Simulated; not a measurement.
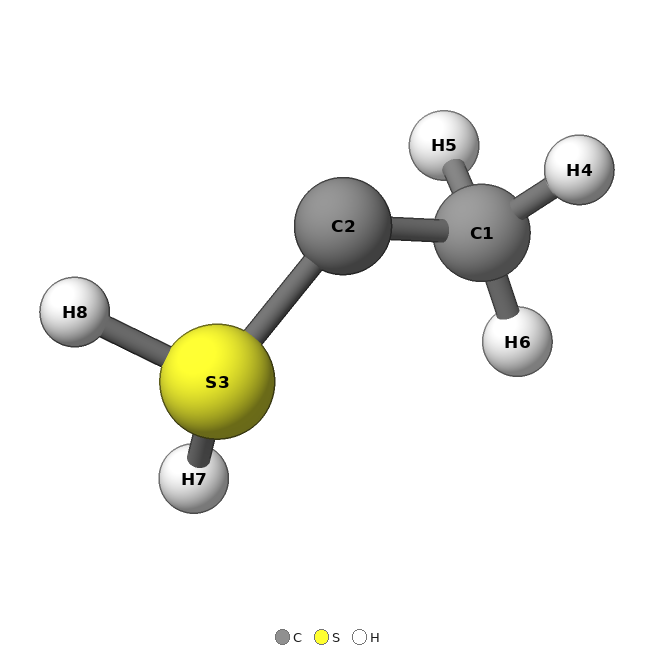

Atoms carry their numbers in the input. The species has charge +1 and is a spin singlet. The computed structure is the end point of a PBE0-D4/def2-TZVP optimisation. No frequency run is at hand to confirm it as a minimum.

Estimate the angles C2–C1–H4, C2–C1–H5, C2–C1–H6, H4–C1–H5, H4–C1–H6, H5–C1–H6, C1–C2–S3, C2–S3–H7, C2–S3–H8, H7–S3–H8.

| angle | degrees |
| --- | --- |
| C2–C1–H4 | 110.4 |
| C2–C1–H5 | 98.0 |
| C2–C1–H6 | 121.6 |
| H4–C1–H5 | 101.3 |
| H4–C1–H6 | 113.6 |
| H5–C1–H6 | 108.7 |
| C1–C2–S3 | 120.9 |
| C2–S3–H7 | 120.9 |
| C2–S3–H8 | 103.1 |
| H7–S3–H8 | 100.2 |

Cost: the PBE0-D4/def2-TZVP run behind this (8 atoms in its input) took 43 s (wall time) on 2 threads of Arm Neoverse V2. The host was shared with other jobs. The program was a development build.
